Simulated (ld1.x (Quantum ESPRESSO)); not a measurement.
**A PAW potential for antimony, from input to tests**

Aim: build the potential from the settings below, then test how well it stands in for the atom: other configurations, scattering, ghost states and the plane-wave cutoff that it needs.

Program: ld1.x (Quantum ESPRESSO) 7.5. Reference atom: PBEsol, scalar-relativistic, spherical and spin-unpolarised. All values are calculated.

## Step 1: Starting point

Typed settings, in words:

```
element                 : antimony (Sb, Z = 51)
type                    : PAW
frozen core             : [Ar] 3d10
valence charge          : 23
reference configuration : 4s2 4p6 4d10 5s2 5p3
partial waves           : 4s (bound): rcut 1.10, rcutus 1.15 bohr; 5s (bound): rcut 1.10, rcutus 1.15 bohr; 4p (bound): rcut 1.10, rcutus 1.25 bohr; 5p (bound): rcut 1.10, rcutus 1.25 bohr; 4d (bound): rcut 0.65, rcutus 0.90 bohr; 4d channel at -1.4 Ry: rcut 0.65, rcutus 0.90 bohr
local potential         : all-electron potential smoothed inside 0.75 bohr (lloc = -2)
core correction         : Bessel-smoothed model core, default radius (core density twice the valence density)
augmentation charge     : PSQ, radius 0.65 bohr
```

An earlier all-electron run gives the scale for the radii.

All-electron outer shells of the reference configuration (PBEsol, scalar-relativistic, ld1.x):

```csv
shell,level (eV),outermost node (bohr),outermost maximum (bohr)
3p,-750.06,0.13,0.29
3d,-515.82,–,0.24
4s,-148.62,0.39,0.73
4p,-101.63,0.39,0.76
4d,-33.45,0.38,0.84
5s,-12.88,0.95,1.90
5p,-4.84,1.04,2.35
```

## Step 2: The generation run

Sb.in reads:

```
 &input
   title='Sb', zed=51., rel=1, dft='PBESOL', iswitch=3,
   config='[Kr] 4d10 5s2 5p3',
   nld=3, rlderiv=1.35, eminld=-13.0, emaxld=5.0, deld=0.04
 /
 &inputp
   pseudotype=3, lpaw=.true., tm=.true., lloc=-2, rcloc=0.75,
   nlcc=.true., new_core_ps=.true.,
   which_augfun='PSQ', rmatch_augfun=0.65,
   file_pseudopw='Sb.UPF', file_wfcaegen='ae.wfc', file_wfcncgen='nc.wfc', file_beta='beta', file_chi='chi', file_wfcusgen='us.wfc'
 /
6
4S  1  0   2.00   0.00  1.10  1.15  0.0
5S  2  0   2.00   0.00  1.10  1.15  0.0
4P  2  1   6.00   0.00  1.10  1.25  0.0
5P  3  1   3.00   0.00  1.10  1.25  0.0
4D  3  2  10.00   0.00  0.65  0.90  0.0
4D  3  2   0.00  -1.40  0.65  0.90  0.0
 &test
   configts(1)='4s2 4p6 4d10 5s2 5p3'
 /
```

Started as:

```bash
$ ld1.x < Sb.in > Sb.out
```

The output, Sb.out (without the banner and most projector matrices):

```text
     Program LD1 v.7.5
     --------------------------- All-electron run ----------------------------

     Sb
     scalar relativistic calculation

     atomic number is 51.00
     dft =PBESOL   lsd =0 sic =0 latt =0  beta=0.20 tr2=1.0E-14
     Exchange-correlation= PBESOL
                           (   1   4  10   8   0   0   0)
     mesh =1243 r(mesh) =  98.80758 a.u. xmin = -7.00 dx = 0.01250
     1 Ry =  13.60569312 eV, c = 137.03599908

     n l     nl                  e(Ry)          e(Ha)          e(eV)
     1 0     1S 1( 2.00)     -2226.2852     -1113.1426    -30290.1528
     2 0     2S 1( 2.00)      -338.7937      -169.3969     -4609.5235
     2 1     2P 1( 6.00)      -304.2004      -152.1002     -4138.8569
     3 0     3S 1( 2.00)       -66.4028       -33.2014      -903.4562
     3 1     3P 1( 6.00)       -55.1282       -27.5641      -750.0568
     4 0     4S 1( 2.00)       -10.9233        -5.4616      -148.6187
     4 1     4P 1( 6.00)        -7.4696        -3.7348      -101.6291
     3 2     3D 1(10.00)       -37.9122       -18.9561      -515.8217
     4 2     4D 1(10.00)        -2.4585        -1.2293       -33.4500
     5 0     5S 1( 2.00)        -0.9464        -0.4732       -12.8759
     5 1     5P 1( 3.00)        -0.3560        -0.1780        -4.8441

     final scf error:  4.5E-16 reached in  26 iterations

     Etot =  -12957.259597 Ry,   -6478.629799 Ha, -176292.497798 eV

     Ekin =   13551.099363 Ry,    6775.549682 Ha,  184372.099418 eV
     Encl =  -31344.154920 Ry,  -15672.077460 Ha, -426458.953045 eV
     Eh   =    5170.305457 Ry,    2585.152728 Ha,   70345.589396 eV
     Exc  =    -334.509497 Ry,    -167.254749 Ha,   -4551.233567 eV

     normalization and overlap integrals

     s(1S/1S) =  1.000000  <r> =   0.0284  <r2> =    0.0011  r(max) =   0.0184
     s(2S/2S) =  1.000000  <r> =   0.1227  <r2> =    0.0177  r(max) =   0.1034
     s(2P/2P) =  1.000000  <r> =   0.1071  <r2> =    0.0140  r(max) =   0.0826
     s(3S/3S) =  1.000000  <r> =   0.3308  <r2> =    0.1251  r(max) =   0.2991
     s(3P/3P) =  1.000000  <r> =   0.3289  <r2> =    0.1255  r(max) =   0.2918
     s(4S/4S) =  1.000000  <r> =   0.7908  <r2> =    0.7074  r(max) =   0.7266
     s(4P/4P) =  1.000000  <r> =   0.8525  <r2> =    0.8298  r(max) =   0.7639
     s(3D/3D) =  1.000000  <r> =   0.3055  <r2> =    0.1107  r(max) =   0.2449
     s(4D/4D) =  1.000000  <r> =   1.0310  <r2> =    1.2571  r(max) =   0.8442
     s(5S/5S) =  1.000000  <r> =   2.2237  <r2> =    5.6328  r(max) =   1.9025
     s(5P/5P) =  1.000000  <r> =   2.9067  <r2> =    9.8387  r(max) =   2.3530

     ------------------------ End of All-electron run ------------------------

     --------------------- Generating PAW atomic setup --------------------

      Generating local potential from pseudized AE potential:
      Matching radius rcloc =   0.7500
      Enforcing V''(0)=0 (lloc=-2)

      Local pseudo, rcloc= 0.754 Estimated cut-off energy=    53.77 Ry

      Computing core charge for nlcc:

       r > 0.51 : true rho core
      Core charge pseudized with two Bessel functions
      Integrated core pseudo-charge :  18.40
      Wfc-us  4S rcutus= 1.154  Estimated cut-off energy=    40.41 Ry
      Wfc-us  5S rcutus= 1.154  Estimated cut-off energy=    79.02 Ry
      Wfc-us  4P rcutus= 1.244  Estimated cut-off energy=    54.57 Ry
      Wfc-us  5P rcutus= 1.244  Estimated cut-off energy=    98.43 Ry
      Wfc-us  4D rcutus= 0.899  Estimated cut-off energy=   138.44 Ry
      Wfc-us  4D rcutus= 0.899  Estimated cut-off energy=   140.46 Ry

     Required augmentation: PSQ   radius:    0.650000

     Q pseudized with Bessel functions
     Expected ecutrho=     895.6422 due to l1=  2   l2=  2

     Estimated PAW energy = -767.372346 Ryd

     The PAW screened D coefficients
    36.85588    13.89718     0.00000     0.00000     0.00000     0.00000
    13.89718     5.31687     0.00000     0.00000     0.00000     0.00000
     0.00000     0.00000     7.11011     3.73178     0.00000     0.00000
     0.00000     0.00000     3.73178     1.47388     0.00000     0.00000
     0.00000     0.00000     0.00000     0.00000     1.69562     1.31973
     0.00000     0.00000     0.00000     0.00000     1.31973     1.02766

     The PAW descreened D coefficients (US)
     3.25981     0.21322     0.00000     0.00000     0.00000     0.00000
     0.21322    -0.36189     0.00000     0.00000     0.00000     0.00000
     0.00000     0.00000     3.98044    -0.20603     0.00000     0.00000
     0.00000     0.00000    -0.20603    -0.93890     0.00000     0.00000
     0.00000     0.00000     0.00000     0.00000     1.26544     0.97383
     0.00000     0.00000     0.00000     0.00000     0.97383     0.75030

     ------------------- End of pseudopotential generation -------------------

     [... the all-electron block is printed once more ...]


     Computing logarithmic derivative in   1.34911
     Computing logarithmic derivative in   1.34911
     Computing the partial wave expansion
     R is outside the sphere for l=    0 j= 0.00
     R is outside the sphere for l=    0 j= 0.00
     R is outside the sphere for l=    1 j= 0.00
     R is outside the sphere for l=    1 j= 0.00
     R is outside the sphere for l=    2 j= 0.00
     R is outside the sphere for l=    2 j= 0.00

     ---------------------- Testing the pseudopotential ----------------------

     Sb
     scalar relativistic calculation

     atomic number is 51.00   valence charge is 23.00
     dft = SLA  PW   PSX  PSC   lsd =0 sic =0 latt =0  beta=0.20 tr2=1.0E-14
     mesh =1243 r(mesh) =  98.80758 xmin = -7.00 dx = 0.01250

     n l     nl             e AE (Ry)        e PS (Ry)    De AE-PS (Ry)
     1 0     4S   1( 2.00)      -10.92327      -10.92298       -0.00029
     2 1     4P   1( 6.00)       -7.46960       -7.46934       -0.00026
     3 2     4D   1(10.00)       -2.45853       -2.45836       -0.00017
     2 0     5S   1( 2.00)       -0.94636       -0.94631       -0.00005
     3 1     5P   1( 3.00)       -0.35604       -0.35601       -0.00003

     eps = 6.2E-15  iter =  8

     Etot =  -12957.259597 Ry,   -6478.629799 Ha, -176292.497798 eV
     Etotps =  -767.372458 Ry,    -383.686229 Ha,  -10440.634179 eV

     Ekin =     624.097973 Ry,     312.048987 Ha,    8491.285501 eV
     Encl =   -1456.078913 Ry,    -728.039457 Ha,  -19810.962858 eV
     Ehrt =     399.119474 Ry,     199.559737 Ha,    5430.297080 eV
     Ecxc =    -334.510992 Ry,    -167.255496 Ha,   -4551.253902 eV
     (Ecc =    -101.469018 Ry,     -50.734509 Ha,   -1380.556320 eV)

     ---------------------- End of pseudopotential test ----------------------
```

It took 2.1 s on 1 thread of Neoverse-V1, shared host. (Generation and the later configuration tests together.)

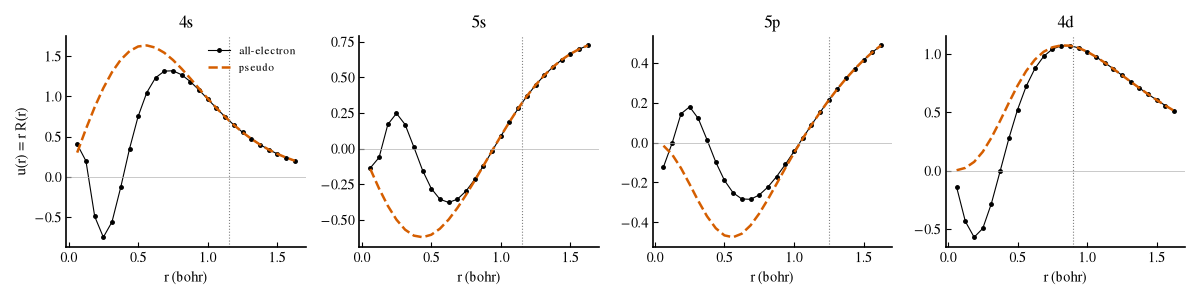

Bound waves of the atom and their pseudo partners (4s, 5s, 5p, 4d), with the matching radii dotted. The curves join 26 sampled radii, too few to resolve the innermost nodes.

## Step 3: Transferability test

Sb.test.in reads:

```
 &input
   title='Sb', zed=51., rel=1, dft='PBESOL', iswitch=2,
   config='[Kr] 4d10 5s2 5p3'
 /
 &test
   file_pseudo='Sb.UPF', nconf=8,
   configts(1)='4s2 4p6 4d10 5s2 5p3',
   configts(2)='4s2 4p6 4d10 5s2 5p2',
   configts(3)='4s2 4p6 4d10 5s2 5p1',
   configts(4)='4s2 4p6 4d10 5s2 5p0',
   configts(5)='4s2 4p6 4d9 5s2 5p4',
   configts(6)='4s2 4p6 4d10 5s1 5p3',
   configts(7)='4s2 4p6 4d10 5s2 5p3.3',
   configts(8)='4s2 4p6 4d10 5s1 5p4'
 /
```

Started as:

```bash
$ ld1.x < Sb.test.in > Sb.test.out
```

Sb.test.out, the pseudopotential blocks:

```text
     ---------------------- Testing the pseudopotential ----------------------

     Sb
     scalar relativistic calculation

     atomic number is 51.00   valence charge is 23.00
     dft =SLA  PW   PSX  PSC   lsd =0 sic =0 latt =0  beta=0.20 tr2=1.0E-14
     mesh =1243 r(mesh) =  98.80758 xmin = -7.00 dx = 0.01250

     n l     nl             e AE (Ry)        e PS (Ry)    De AE-PS (Ry)
     1 0     4S   1( 2.00)      -10.92327      -10.92298       -0.00029
     2 1     4P   1( 6.00)       -7.46960       -7.46934       -0.00026
     3 2     4D   1(10.00)       -2.45853       -2.45836       -0.00017
     2 0     5S   1( 2.00)       -0.94636       -0.94631       -0.00005
     3 1     5P   1( 3.00)       -0.35604       -0.35601       -0.00003

     eps = 5.5E-15  iter =  8

     Etot =  -12957.259598 Ry,   -6478.629799 Ha, -176292.497799 eV
     Etotps =  -767.372458 Ry,    -383.686229 Ha,  -10440.634180 eV

     Ekin =     624.097973 Ry,     312.048987 Ha,    8491.285503 eV
     Encl =   -1456.078914 Ry,    -728.039457 Ha,  -19810.962861 eV
     Ehrt =     399.119474 Ry,     199.559737 Ha,    5430.297079 eV
     Ecxc =    -334.510992 Ry,    -167.255496 Ha,   -4551.253902 eV
     (Ecc =    -101.469018 Ry,     -50.734509 Ha,   -1380.556320 eV)

     ---------------------- End of pseudopotential test ----------------------

     ---------------------- Testing the pseudopotential ----------------------

     Sb
     [...]
     n l     nl             e AE (Ry)        e PS (Ry)    De AE-PS (Ry)
     1 0     4S   1( 2.00)      -11.55149      -11.55115       -0.00034
     2 1     4P   1( 6.00)       -8.09763       -8.09733       -0.00030
     3 2     4D   1(10.00)       -3.08460       -3.08440       -0.00020
     2 0     5S   1( 2.00)       -1.52208       -1.52201       -0.00007
     3 1     5P   1( 2.00)       -0.88420       -0.88415       -0.00005

     eps = 4.1E-15  iter =  7

     Etot =  -12956.646314 Ry,   -6478.323157 Ha, -176284.153656 eV
     Etotps =  -766.759065 Ry,    -383.379532 Ha,  -10432.288536 eV
     dEtot_ae =       0.613283 Ry
     dEtot_ps =       0.613394 Ry,   Delta E=      -0.000110 Ry

     [...]
     ---------------------- End of pseudopotential test ----------------------

     ---------------------- Testing the pseudopotential ----------------------

     Sb
     [...]
     n l     nl             e AE (Ry)        e PS (Ry)    De AE-PS (Ry)
     1 0     4S   1( 2.00)      -12.28154      -12.28112       -0.00042
     2 1     4P   1( 6.00)       -8.82709       -8.82671       -0.00037
     3 2     4D   1(10.00)       -3.80979       -3.80955       -0.00024
     2 0     5S   1( 2.00)       -2.16863       -2.16854       -0.00009
     3 1     5P   1( 1.00)       -1.47929       -1.47922       -0.00007

     eps = 1.3E-16  iter =  8

     Etot =  -12955.469481 Ry,   -6477.734741 Ha, -176268.142026 eV
     Etotps =  -765.581999 Ry,    -382.791000 Ha,  -10416.273741 eV
     dEtot_ae =       1.790116 Ry
     dEtot_ps =       1.790459 Ry,   Delta E=      -0.000343 Ry

     [...]
     ---------------------- End of pseudopotential test ----------------------

     ---------------------- Testing the pseudopotential ----------------------

     Sb
     [...]
     n l     nl             e AE (Ry)        e PS (Ry)    De AE-PS (Ry)
     1 0     4S   1( 2.00)      -13.09297      -13.09239       -0.00058
     2 1     4P   1( 6.00)       -9.63743       -9.63692       -0.00051
     3 2     4D   1(10.00)       -4.61309       -4.61276       -0.00033
     2 0     5S   1( 2.00)       -2.86490       -2.86479       -0.00011
     3 1     5P   1( 0.00)       -2.12153       -2.12142       -0.00011

     eps = 3.5E-15  iter = 10

     Etot =  -12953.672829 Ry,   -6476.836415 Ha, -176243.697332 eV
     Etotps =  -763.784967 Ry,    -381.892484 Ha,  -10391.823875 eV
     dEtot_ae =       3.586768 Ry
     dEtot_ps =       3.587491 Ry,   Delta E=      -0.000723 Ry

     [...]
     ---------------------- End of pseudopotential test ----------------------

     ---------------------- Testing the pseudopotential ----------------------

     Sb
     [...]
     n l     nl             e AE (Ry)        e PS (Ry)    De AE-PS (Ry)
     1 0     4S   1( 2.00)      -11.44604      -11.44504       -0.00100
     2 1     4P   1( 6.00)       -7.96998       -7.96910       -0.00087
     3 2     4D   1( 9.00)       -2.89720       -2.89666       -0.00054
     2 0     5S   1( 2.00)       -1.08381       -1.08377       -0.00004
     3 1     5P   1( 4.00)       -0.43450       -0.43444       -0.00005

     eps = 3.4E-15  iter = 20

     Etot =  -12954.977751 Ry,   -6477.488876 Ha, -176261.451700 eV
     Etotps =  -765.090309 Ry,    -382.545155 Ha,  -10409.583962 eV
     dEtot_ae =       2.281846 Ry
     dEtot_ps =       2.282149 Ry,   Delta E=      -0.000303 Ry

     [...]
     ---------------------- End of pseudopotential test ----------------------

     ---------------------- Testing the pseudopotential ----------------------

     Sb
     [...]
     n l     nl             e AE (Ry)        e PS (Ry)    De AE-PS (Ry)
     1 0     4S   1( 2.00)      -11.66049      -11.66016       -0.00032
     2 1     4P   1( 6.00)       -8.20591       -8.20562       -0.00029
     3 2     4D   1(10.00)       -3.18822       -3.18803       -0.00018
     2 0     5S   1( 1.00)       -1.58275       -1.58269       -0.00006
     3 1     5P   1( 3.00)       -0.93236       -0.93232       -0.00005

     eps = 9.5E-15  iter =  8

     Etot =  -12956.002182 Ry,   -6478.001091 Ha, -176275.389786 eV
     Etotps =  -766.114907 Ry,    -383.057454 Ha,  -10423.524325 eV
     dEtot_ae =       1.257416 Ry
     dEtot_ps =       1.257551 Ry,   Delta E=      -0.000135 Ry

     [...]
     ---------------------- End of pseudopotential test ----------------------

     ---------------------- Testing the pseudopotential ----------------------

     Sb
     [...]
     n l     nl             e AE (Ry)        e PS (Ry)    De AE-PS (Ry)
     1 0     4S   1( 2.00)      -10.76018      -10.75989       -0.00028
     2 1     4P   1( 6.00)       -7.30651       -7.30626       -0.00025
     3 2     4D   1(10.00)       -2.29565       -2.29549       -0.00016
     2 0     5S   1( 2.00)       -0.79277       -0.79273       -0.00005
     3 1     5P   1( 3.30)       -0.21537       -0.21535       -0.00002

     eps = 4.2E-15  iter =  8

     Etot =  -12957.345042 Ry,   -6478.672521 Ha, -176293.660329 eV
     Etotps =  -767.457915 Ry,    -383.728958 Ha,  -10441.796881 eV
     dEtot_ae =      -0.085444 Ry
     dEtot_ps =      -0.085457 Ry,   Delta E=       0.000013 Ry

     [...]
     ---------------------- End of pseudopotential test ----------------------

     ---------------------- Testing the pseudopotential ----------------------

     Sb
     [...]
     n l     nl             e AE (Ry)        e PS (Ry)    De AE-PS (Ry)
     1 0     4S   1( 2.00)      -11.03113      -11.03083       -0.00030
     2 1     4P   1( 6.00)       -7.57681       -7.57655       -0.00026
     3 2     4D   1(10.00)       -2.56129       -2.56112       -0.00017
     2 0     5S   1( 1.00)       -1.00500       -1.00495       -0.00005
     3 1     5P   1( 4.00)       -0.39863       -0.39860       -0.00003

     eps = 5.4E-15  iter =  9

     Etot =  -12956.661195 Ry,   -6478.330597 Ha, -176284.356111 eV
     Etotps =  -766.774025 Ry,    -383.387012 Ha,  -10432.492078 eV
     dEtot_ae =       0.598403 Ry
     dEtot_ps =       0.598433 Ry,   Delta E=      -0.000030 Ry

     [...]
     ---------------------- End of pseudopotential test ----------------------
```

The tests as a table, with energies relative to 4s2 4p6 4d10 5s2 5p3.

```csv
valence configuration,charge,ΔE all-electron (eV),error AE − PS (meV)
4s2 4p6 4d10 5s2 5p2,+1,8.344,-1.5
4s2 4p6 4d10 5s2 5p1,+2,24.356,-4.7
4s2 4p6 4d10 5s2 5p0,+3,48.800,-9.8
4s2 4p6 4d9 5s2 5p4,0,31.046,-4.1
4s2 4p6 4d10 5s1 5p3,+1,17.108,-1.8
4s2 4p6 4d10 5s2 5p3.3,-0.3,-1.163,+0.2
4s2 4p6 4d10 5s1 5p4,0,8.142,-0.4
```

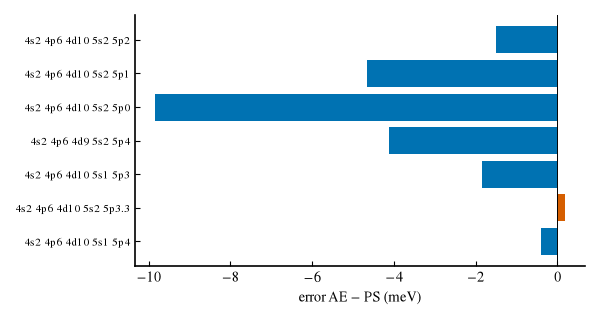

Error of the potential in each test configuration.

## Step 4: Scattering by logarithmic derivatives

Taken from the files of the generation run. The phase is arctan(r·u′/u) with u = r·R, unwrapped, with energies in Ry. A pole is an energy at which the radial function vanishes at the test radius. The pseudo phase is shifted by a multiple of π to meet the all-electron one at the reference energy. Levels narrower than the energy grid can be missing from the poles. The last column is the largest difference on the grid between −1 and +1 Ry.

| channel | radius (bohr) | reference (Ry) | poles AE | poles PS | window around the reference with phases within 0.05 rad (Ry) | largest difference near zero (rad) |
| --- | --- | --- | --- | --- | --- | --- |
| s | 1.35 | -0.95 | -9.79 | -9.79 | below 4.2 | 0.001 |
| p | 1.35 | -0.36 | -5.82 | -5.82 | the whole range | 0.000 |
| d | 1.35 | -2.46 | 0.31 | 0.31 | the whole range | 0.000 |

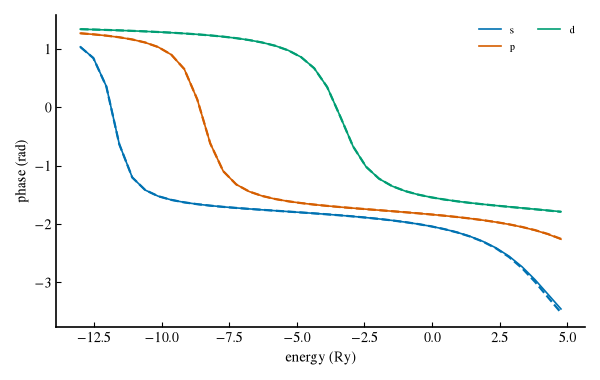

Phases by channel: all-electron solid, pseudo dashed.

## Step 5: Plane-wave convergence, by spherical Bessel functions

A separate test, outside the generator: the pseudo-atom's Hamiltonian at the reference potential is diagonalised in spherical Bessel functions j_l(qr) that vanish at 20 bohr, with q² up to the cutoff.

All-electron valence levels (Ry): 4s -10.9233, 5s -0.9464, 4p -7.4696, 5p -0.3560, 4d -2.4585. The lowest levels of each channel (Ry) by cutoff; the last column sums, over occupied levels, occupation times the distance from the level at 400 Ry. A positive value at high cutoff is not a bound level.

```tsv
cutoff (Ry)	s #1	s #2	p #1	p #2	d #1	f #1	Σ f·Δε (mRy)
8	-8.8022	-0.5915	-3.9738	-0.0918	-0.0752	0.1100	50555.4
15	-10.2612	-0.8138	-6.2835	-0.2093	-0.4673	0.1100	29062.2
25	-10.8167	-0.9198	-7.2110	-0.2845	-1.1337	0.1100	15283.2
40	-10.9200	-0.9433	-7.4439	-0.3231	-1.8755	0.1100	6098.5
55	-10.9229	-0.9456	-7.4680	-0.3427	-2.2155	0.1100	2485.2
80	-10.9232	-0.9463	-7.4690	-0.3554	-2.4028	0.1100	565.4
110	-10.9233	-0.9464	-7.4695	-0.3559	-2.4526	0.1100	63.3
140	-10.9233	-0.9464	-7.4696	-0.3560	-2.4581	0.1100	7.4
160	-10.9234	-0.9464	-7.4696	-0.3560	-2.4582	0.1100	5.6
230	-10.9234	-0.9464	-7.4696	-0.3561	-2.4586	0.1100	1.5
260	-10.9234	-0.9464	-7.4697	-0.3561	-2.4587	0.1100	0.7
350	-10.9234	-0.9464	-7.4697	-0.3561	-2.4587	0.1100	0.2
400	-10.9234	-0.9464	-7.4697	-0.3561	-2.4588	0.1100	0.0
```

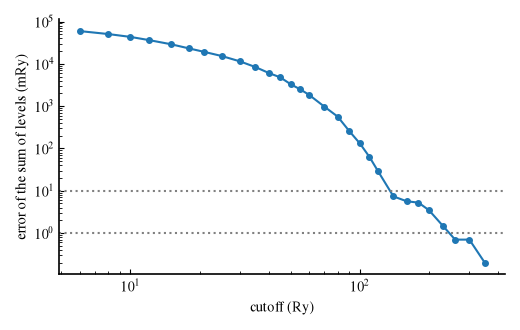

Occupation-weighted error of the valence levels against the cutoff; the dotted lines mark 10 and 1 mRy.

The sum stays within 10 mRy from 140 Ry and within 1 mRy from 260 Ry. The sum leaves out empty levels, which can need more. Ghost test: no level below the all-electron spectrum of its channel (s, p, d, f tested).

## Step 6: Summary of results

| quantity | value |
| --- | --- |
| cutoffs for 10 and 1 mRy, occupied levels | 140 Ry and 260 Ry |
| bound ghosts | none found |
| largest test error (AE − PS) | -9.8 meV, for 4s2 4p6 4d10 5s2 5p0 |
| largest phase difference near zero energy, channels read | 0.001 rad |
| lowest eigenvalue of the overlap (Bessel basis) | 0.079 (p) |
| density cutoff estimated by the generator | 896 Ry |

The worst unpolarised test, 4s2 4p6 4d10 5s2 5p0, is off by 9.8 meV on 48.8 eV; by total energies transferability rates as good. It counts as very hard, with 140 Ry needed at the looser tolerance. The slowest occupied level is 4d: taken alone it needs 140 Ry to come within 1 mRy, against 80 Ry for 5p. The Bessel-basis test finds no level below the valence levels. Near zero energy the phases of the channels with partial waves agree within 0.001 rad. These are tests on the free atom; a crystal test is still owed.
